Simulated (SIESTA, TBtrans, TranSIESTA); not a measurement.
# Green-function transport: 3 layers of MgO(001) between W(100) leads (relaxed at zero bias, lead layers held), part 2 of 4

Which level of theory is enough for the transmission of 3 layers of MgO(001) between W(100) leads (relaxed at zero bias, lead layers held)? The current runs along the third cell vector; the first and last atoms are layers of the leads.

SIESTA 5.4.2, TranSIESTA 5.4.2 and TBtrans 5.4.2; PBE, numerical atomic orbitals (DZP), PseudoDojo norm-conserving files converted to PSML; other levels are named step by step (the session's first sound run).

So far. Step 2 (Relaxing the channel): The path lists 7 of the run's 8 geometries; the energy of the last one is missing from the table. From the first geometry to the last the energy changes by -0.277 eV. Step 3 (One principal layer of the lead): SIESTA lists orbital radii in bohr. The longest on the lead's atoms, 6.68 bohr, is 3.54 Å, so two such orbitals overlap up to 7.07 Å; the nearest atoms of layers two apart are 8.26 Å apart.

## 4. Self-consistent junction, 0 V

This step: PBE, numerical atomic orbitals (DZP), PseudoDojo norm-conserving files converted to PSML; open system by non-equilibrium Green functions (TranSIESTA 5.4.2).

System of this step: 3 layers of MgO(001) between W(100) leads as built, then relaxed. The cell holds 19 atoms: 13 W, 3 O and 3 Mg. Its edges and angles: a = 3.180 Å, b = 3.180 Å, c = 27.580 Å, α = 90.0°, β = 90.0°, γ = 90.0°. Regions: left electrode layer, 4 atoms (4 W); scattering region, 11 atoms (5 W, 3 O and 3 Mg); right electrode layer, 4 atoms (4 W). The structure's axis is c.

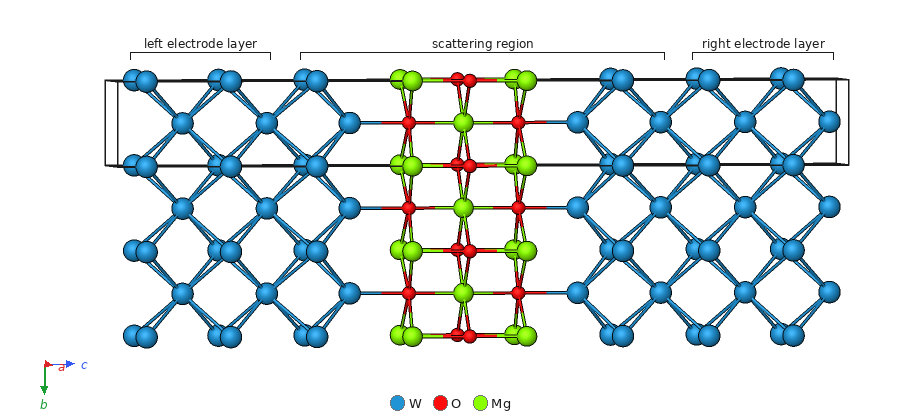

The cell of this step (tungsten blue, oxygen red, magnesium green). 1×3×1 cells are drawn. Some periodic images of atoms are drawn too.

Now the junction itself. A periodic cycle gives a start, then the density is found from Green functions with open boundaries, summed on a complex contour that starts below the deepest valence shell.

DEV.fdf reads:

```
SystemLabel DEV
NumberOfAtoms 19
NumberOfSpecies 3
%block ChemicalSpeciesLabel
  1 74 W
  2 8 O
  3 12 Mg
%endblock ChemicalSpeciesLabel
LatticeConstant 1.0 Ang
%block LatticeVectors
  3.180000 0.000000 0.000000
  0.000000 3.180000 0.000000
  0.000000 0.000000 27.580000
%endblock LatticeVectors
AtomicCoordinatesFormat Ang
%block AtomicCoordinatesAndAtomicSpecies
  0.000000 0.000000 0.795000 1
  1.590000 1.590000 2.385000 1
  0.000000 0.000000 3.975000 1
  1.590000 1.590000 5.565000 1
  0.000000 -0.000000 7.225477 1
  1.590000 1.590000 8.689652 1
  1.590000 1.590000 10.923527 2
  0.000000 0.000000 10.823861 3
  0.000000 0.000000 12.987125 2
  1.590000 1.590000 12.980767 3
  1.590000 1.590000 15.052711 2
  0.000000 0.000000 15.139077 3
  1.590000 1.590000 17.289148 1
  -0.000000 0.000000 18.761652 1
  1.590000 1.590000 20.419571 1
  0.000000 0.000000 22.015000 1
  1.590000 1.590000 23.605000 1
  0.000000 0.000000 25.195000 1
  1.590000 1.590000 26.785000 1
%endblock AtomicCoordinatesAndAtomicSpecies
XC.Functional GGA
XC.Authors PBE
PAO.BasisSize DZP
PAO.EnergyShift 0.01 Ry
PAO.SplitNorm 0.15
Mesh.Cutoff 300 Ry
ElectronicTemperature 300 K
Spin non-polarized
MaxSCFIterations 200
SCF.MustConverge true
SCF.DM.Tolerance 0.002
SCF.H.Tolerance 0.03 eV
TS.SCF.DM.Tolerance 0.0001
TS.SCF.H.Tolerance 2.205e-04 Ry
SCF.Mixer.Method Pulay
SCF.Mixer.Weight 0.05
SCF.Mixer.History 10
WriteMullikenPop 1
%block kgrid.MonkhorstPack
  8 0 0 0.0
  0 8 0 0.0
  0 0 2 0.0
%endblock kgrid.MonkhorstPack
%block TS.Elecs
  Left
  Right
%endblock TS.Elecs
%block TS.Elec.Left
  HS ELEC.TSHS
  DM-init bulk
  chemical-potential Left
  semi-inf-direction -A3
  electrode-position 1
  bulk true
  Eta 0.0001 eV
  Out-of-core true
  tbt.Out-of-core false
%endblock TS.Elec.Left
%block TS.Elec.Right
  HS ELEC.TSHS
  DM-init bulk
  chemical-potential Right
  semi-inf-direction +A3
  electrode-position end -1
  bulk true
  Eta 0.0001 eV
  Out-of-core true
  tbt.Out-of-core false
%endblock TS.Elec.Right
%block TS.ChemPots
  Left
  Right
%endblock TS.ChemPots
%block TS.ChemPot.Left
  mu V/2
  contour.eq
    begin
      C-Left
      T-Left
    end
%endblock TS.ChemPot.Left
%block TS.Contour.C-Left
  part circle
  from -100.0 eV + V/2 to -10 kT + V/2
  points 40
  method g-legendre
%endblock TS.Contour.C-Left
%block TS.Contour.T-Left
  part tail
  from prev to inf
  points 10
  method g-fermi
%endblock TS.Contour.T-Left
%block TS.ChemPot.Right
  mu -V/2
  contour.eq
    begin
      C-Right
      T-Right
    end
%endblock TS.ChemPot.Right
%block TS.Contour.C-Right
  part circle
  from -100.0 eV - V/2 to -10 kT - V/2
  points 40
  method g-legendre
%endblock TS.Contour.C-Right
%block TS.Contour.T-Right
  part tail
  from prev to inf
  points 10
  method g-fermi
%endblock TS.Contour.T-Right
TS.Elecs.Neglect.Principal true
TS.Contours.Eq.Pole 2.5 eV
%block TS.Contours.nEq
  neq
%endblock TS.Contours.nEq
%block TS.Contour.nEq.neq
  part line
  from -|V|/2 - 5 kT to |V|/2 + 5 kT
  delta 0.02 eV
  method mid-rule
%endblock TS.Contour.nEq.neq
Diag.ParallelOverK true
SaveElectrostaticPotential true
DM.UseSaveDM true
SolutionMethod transiesta
TS.Voltage 0 eV
TS.SCF.dQ.Converge false
TS.Contours.nEq.Eta 0.005 eV
```

On the command line:

```console
$ OMP_NUM_THREADS=1 mpirun -n 4 siesta DEV.fdf > dzp.scf0.out
```

Log:

```text
[set-up: chosen lines alone; mixer, timer, moment and ruler lines and repeats of a warning are left out throughout]
                           *  WELCOME TO SIESTA  *
reinit: Reading from file DEV.fdf
reinit: System Label: DEV
Semicore shell(s) with  8 electrons included in the valence for W
Semicore shell(s) with  8 electrons included in the valence for Mg
# WARNING: This information might be incomplete!
siesta: System type = bulk
initatomlists: Number of atoms, orbitals, and projectors:     19   313   479
redata: Spin configuration                          = none
redata: Mesh Cutoff                                 =   300.0000 Ry
redata: Max. number of SCF Iter                     =      200
Total number of electrons:   230.000000
siesta: k-grid: Number of k-points = 77
Electrode: Left has very few k-points in the semi-infinite direction, at least 20 is recommended.
ts: Voltage                                         =    0.0000 Volts
ts: Electronic temperature                          =  300.000000 K
ts: Solution method                                 =    BTD
ts:           >> Electrodes <<
ts: >> Left
ts:   Semi-infinite direction for electrode         = negative wrt. E3
ts:   Chemical shift                                =    0.000000 eV
ts:   Electronic temperature                        =  300.000000 K
ts:   Bulk H, S in electrode region                 =    T
ts: >> Right
ts:   Semi-infinite direction for electrode         = positive wrt. E3
ts:   Chemical shift                                =    0.000000 eV
ts:   Electronic temperature                        =  300.000000 K
ts:   Bulk H, S in electrode region                 =    T
ts:            >> Residual contour <<
ts:    Number of poles                              =   16
ts:          >> Equilibrium contour <<
 Left principal cell is perfect!
 Right principal cell is perfect!
Attempting to read DM, EDM from TSDE file... Failed...
Attempting to read DM from file... Failed...
transiesta: Initialization run using siesta
InitMesh: MESH = 36 x 36 x 288 = 373248
InitMesh: Mesh cutoff (required, used) =   300.000   301.369 Ry
[...]
iscf     Eharris(eV)        E_KS(eV)     FreeEng(eV)     dDmax    Ef(eV) dHmax(eV)
   scf:    1   -32900.154854   -32989.957097   -32989.973884  1.160965 -2.322948 67.322315
   scf:    2   -31964.842095   -32706.227952   -32706.245551  0.669451 -0.941692221.764099
   scf:    3   -32995.569763   -33011.677110   -33011.700252  0.546269 -2.201640 17.203993
   scf:    4   -33012.357499   -33013.170449   -33013.190117  0.061085 -2.270831 19.663599
   scf:    5   -33014.390273   -33015.114304   -33015.135149  0.060875 -2.274115 13.456116
   scf:    6   -33020.299702   -33018.543715   -33018.558058  0.066151 -2.343216 10.340413
   scf:    7   -33022.068551   -33020.890044   -33020.901735  0.150366 -2.664632 13.453889
   scf:    8   -33021.809332   -33021.376224   -33021.387895  0.029788 -2.753719 11.255289
   scf:    9   -33022.022835   -33022.198539   -33022.216504  0.069404 -3.024725  3.794213
   scf:   10   -33022.270757   -33022.343943   -33022.360658  0.027162 -3.060643  1.777762
   scf:   11   -33022.229189   -33022.345764   -33022.362932  0.017826 -3.102067  1.869264
   scf:   12   -33022.365624   -33022.387633   -33022.404515  0.008183 -3.097851  0.528504
[... 62 further cycles ...]
ts-scf:   54    22318.423975    22318.584884    22318.584884  0.024145 -3.118815  5.422156
ts-q:         D        E1        C1        E2        C2         dQ
ts-q:     0.067    53.910    -0.111    53.910    -0.107 -0.120E+03
ts-scf:   55    22318.461060    22318.618032    22318.618032  0.004910 -3.118815  6.319686
ts-q:     0.067    53.910    -0.111    53.910    -0.107 -0.120E+03
ts-scf:   56    22318.612259    22318.633298    22318.633298  0.002688 -3.118815  2.392522
ts-q:     0.067    53.910    -0.111    53.910    -0.107 -0.120E+03
ts-scf:   57    22318.595463    22318.652904    22318.652904  0.001958 -3.118815  0.676069
ts-q:     0.067    53.910    -0.111    53.910    -0.107 -0.120E+03
ts-scf:   58    22318.668239    22318.649830    22318.649830  0.000578 -3.118815  0.629492
ts-q:     0.067    53.910    -0.111    53.910    -0.107 -0.120E+03
ts-scf:   59    22318.660384    22318.649544    22318.649544  0.000348 -3.118815  0.598685
ts-q:     0.067    53.910    -0.111    53.910    -0.107 -0.120E+03
ts-scf:   60    22318.649962    22318.649617    22318.649617  0.000015 -3.118815  0.594529
ts-q:     0.067    53.910    -0.111    53.910    -0.107 -0.120E+03
ts-scf:   61    22318.652606    22318.650971    22318.650971  0.000128 -3.118815  0.490146
ts-q:     0.067    53.910    -0.111    53.910    -0.107 -0.120E+03
ts-scf:   62    22318.654439    22318.649454    22318.649454  0.000109 -3.118815  0.223891
ts-q:     0.067    53.910    -0.111    53.910    -0.107 -0.120E+03
ts-scf:   63    22318.649547    22318.649332    22318.649332  0.000007 -3.118815  0.205082
ts-q:     0.067    53.910    -0.111    53.910    -0.107 -0.120E+03
ts-scf:   64    22318.647427    22318.649127    22318.649127  0.000123 -3.118815  0.002743
ts-q:     0.067    53.910    -0.111    53.910    -0.107 -0.120E+03
ts-scf:   65    22318.649127    22318.649127    22318.649127  0.000000 -3.118815  0.002604
SCF Convergence by DM+H criterion
max |DM_out - DM_in|         :     0.0000000705
max |H_out - H_in|      (eV) :     0.0026044758
     Q(TS) - Q(dev)          :  -120.2409345552
SCF cycle converged after 65 iterations
[...]
siesta: E_KS(eV) =            29427.9188
[...]
Max 5548.043771    constrained
[...]
Max 5548.043771    constrained
[...]
transiesta: Charge distribution, target =    230.00000
Total charge                  [Q]  :    109.75907
Device                        [D]  :      0.06677
Left                          [E1] :    53.91023
Left                 / device [C1] :    -0.11074
Right                         [E2] :    53.91023
Right                / device [C2] :    -0.10720
Other                         [O]  :      2.08977
Excess charge                [dQ]  : -1.20241E+02
[...]
siesta: Final energy (eV):
siesta:  Band Struct. =  -59515.654332
siesta:       Kinetic =    4384.832139
siesta:       Hartree = -310881.323403
siesta:         Edftu =       0.000000
siesta:       Eso     =       0.000000
siesta:    Ext. field =       0.000000
siesta:         Exch. =   -4248.565903
siesta:         Corr. =    -288.166225
siesta:     Bulk bias =       0.000000
siesta:   Exch.-corr. =   -4536.732128
siesta:  Ion-electron =  358385.868049
siesta:       Ion-ion =  -17924.725825
siesta:       Ekinion =       0.000000
siesta: D3 dispersion =       0.000000
siesta:         Total =   29427.918831
ts:         E-dN  =       0.000000
ts:     Band Stru =     136.878865
ts:       Kinetic =       1.081932
ts:      Ion-elec =  355660.348551
ts:         Total =   22318.649127
siesta:         Fermi =      -3.118815
siesta: Atomic forces (eV/Ang):
siesta:      1   -0.000000    0.000000   35.487634
siesta:      2    0.000000   -0.000000  114.683401
siesta:      3   -0.000000    0.000000  225.217461
siesta:      4   -0.000000   -0.000000-1066.772389
siesta:      5   -0.000000   -0.000000-5397.378394
siesta:      6   -0.000000   -0.000000-4061.980920
siesta:      7    0.000000   -0.000000-1025.439540
siesta:      8    0.000000    0.000000-1828.894356
siesta:      9   -0.000000   -0.000000 -334.071930
siesta:     10   -0.000000    0.000000 -558.622018
siesta:     11    0.000000    0.000000  357.609972
siesta:     12    0.000000   -0.000000  705.955641
siesta:     13   -0.000000    0.000000 2497.651197
siesta:     14    0.000000   -0.000000 4055.264154
siesta:     15   -0.000000    0.000000 5548.043771
siesta:     16    0.000000   -0.000000 1114.793371
siesta:     17   -0.000000    0.000000 -215.222699
siesta:     18    0.000000   -0.000000 -123.683994
siesta:     19   -0.000000    0.000000  -43.129755
siesta: ----------------------------------------
siesta:    Tot    0.000000   -0.000000   -0.489393
[...]
WARNING: BASIS_ENTHALPY and BASIS_HARRIS_ENTHALPY files are deprecated. They will be removed in future releases.
[...]
Mulliken Atomic Populations:
Atom #   charge [q] valence [e]  Species
     1    -0.000005   14.000005  W
     2    -0.000551   14.000551  W
     3     0.026346   13.973654  W
     4     1.074466   12.925534  W
     5    14.016615   -0.016615  W
     6    14.004476   -0.004476  W
     7     6.000041   -0.000041  O
     8    10.000131   -0.000131  Mg
     9     6.000004   -0.000004  O
    10    10.000030   -0.000030  Mg
    11     6.000000   -0.000000  O
    12    10.000009   -0.000009  Mg
    13    14.000180   -0.000180  W
    14    14.002546   -0.002546  W
    15    14.018162   -0.018162  W
    16     1.056650   12.943350  W
    17     0.043972   13.956028  W
    18    -0.002139   14.002139  W
    19     0.000000   14.000000  W
--------------------
 Total   120.240935
[...]
Job completed
Job completed
```

The job ended after 6.8 min (4 MPI ranks of Arm Neoverse V2, shared host; peak memory 1.1 GiB).

The run finished; it serves as a test, and its numbers are not taken as the result.

The cycle met its tolerances with 120 electrons missing, so this case is not a sound solution and its transmission is not used. The charge balance is the check that shows it.

## 5. Self-consistent junction, 0 V, case periodic cell

This step: PBE, numerical atomic orbitals (DZP), PseudoDojo norm-conserving files converted to PSML; periodic run of the junction (SIESTA 5.4.2).

Changed here: periodic cell. A periodic run needs no contour and no self-energies in its cycle; at zero bias it agrees with the open one where the leads screen well.

Edit DEV.fdf of step 4 so:

```diff
@@ -46,6 +46,4 @@
 SCF.MustConverge true
-SCF.DM.Tolerance 0.002
-SCF.H.Tolerance 0.03 eV
-TS.SCF.DM.Tolerance 0.0001
-TS.SCF.H.Tolerance 2.205e-04 Ry
+SCF.DM.Tolerance 0.0001
+SCF.H.Tolerance 0.001 eV
 SCF.Mixer.Method Pulay
@@ -143,5 +141,3 @@
 DM.UseSaveDM true
-SolutionMethod transiesta
-TS.Voltage 0 eV
-TS.SCF.dQ.Converge false
-TS.Contours.nEq.Eta 0.005 eV
+SolutionMethod diagon
+TS.HS.Save true
```

On the command line:

```console
$ OMP_NUM_THREADS=1 mpirun -n 4 siesta DEV.fdf > periodic.scf0.out
```

Log:

```text
[...]
initatomlists: Number of atoms, orbitals, and projectors:     19   313   479
siesta: k-grid: Number of k-points = 77
Attempting to read DM from file... Failed...
InitMesh: MESH = 36 x 36 x 288 = 373248
[...]
iscf     Eharris(eV)        E_KS(eV)     FreeEng(eV)     dDmax    Ef(eV) dHmax(eV)
[...]
scf:   24   -33022.402448   -33022.402446   -33022.419197  0.000043 -3.088028  0.004520
   scf:   25   -33022.402451   -33022.402449   -33022.419198  0.000097 -3.088054  0.002211
   scf:   26   -33022.402459   -33022.402454   -33022.419198  0.000125 -3.088167  0.000856
   scf:   27   -33022.402456   -33022.402455   -33022.419198  0.000016 -3.088180  0.000529
[...]
SCF Convergence by DM+H criterion
max |DM_out - DM_in|         :     0.0000159644
max |H_out - H_in|      (eV) :     0.0005289064
SCF cycle converged after 27 iterations
siesta:         Total =  -33022.402455
siesta:         Fermi =      -3.088180
Job completed
```

Elapsed: 83 s, on 4 MPI ranks; peak memory 1.1 GiB.

The potential energy less E_F, planar mean oscillates, so the rows of the table below give means over windows of 1.63 Å about each position, cut where the curve ends. Its first 14 maxima inside the range that stand out by 2 % of the span (Å: eV): 1.6: -9.21, 3.2: -9.13, 4.8: -9.00, 6.4: -7.80, 7.9: -11.2, 9.9: -1.93, 12.0: -1.09, 14.1: -1.06, 16.1: -1.85, 18.0: -11.0, 19.6: -7.91, 21.3: -8.97, 22.8: -9.12, 24.4: -9.16. Its first 14 minima: 0.8: -31.7, 2.4: -31.8, 4.0: -31.4, 5.6: -31.5, 7.2: -31.4, 8.7: -31.2, 10.8: -17.0, 13.0: -16.9, 15.1: -17.1, 17.3: -31.2, 18.8: -31.6, 20.4: -31.5, 22.0: -31.6, 23.6: -31.5.

Electrostatic, planar mean. Potential energy less E_F, planar mean against z; means over each step:

| z (Å) | potential energy less E_F, planar mean (eV) |
| --- | --- |
| 0.81 | -19.1 |
| 2.44 | -19.1 |
| 4.07 | -19.0 |
| 5.71 | -18.6 |
| 7.33 | -19.4 |
| 8.96 | -16.8 |
| 10.59 | -8.99 |
| 12.22 | -6.00 |
| 13.85 | -5.29 |
| 15.48 | -8.66 |
| 17.11 | -17.5 |
| 18.75 | -19.1 |
| 20.38 | -18.6 |
| 22.00 | -18.9 |
| 23.64 | -19.1 |
| 25.27 | -19.1 |
| 26.89 | -20.7 |

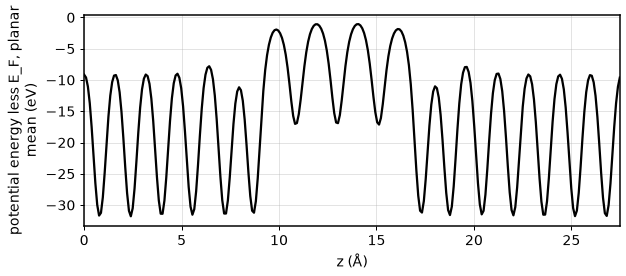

Potential energy less E_F, planar mean against z.

Counted from each run's Fermi level, the end layer's on-site energies lie 0.15 eV from those of the bulk electrode, a step that scatters a little.

(Continued in part 3 of 4.)

[Logs are printed without paths, hosts, clocks, repeated set-up lines and the standing remarks that a program may print on its own settings, such as how far it seeks lower states.]

[Hosts, paths, dates, database ids (printed as entryN), source tags and the programs' standing remarks are cut or masked in the printed files.]

[The hand estimate by Mott's formula is printed only where it lies within 25 % of the full integral.]
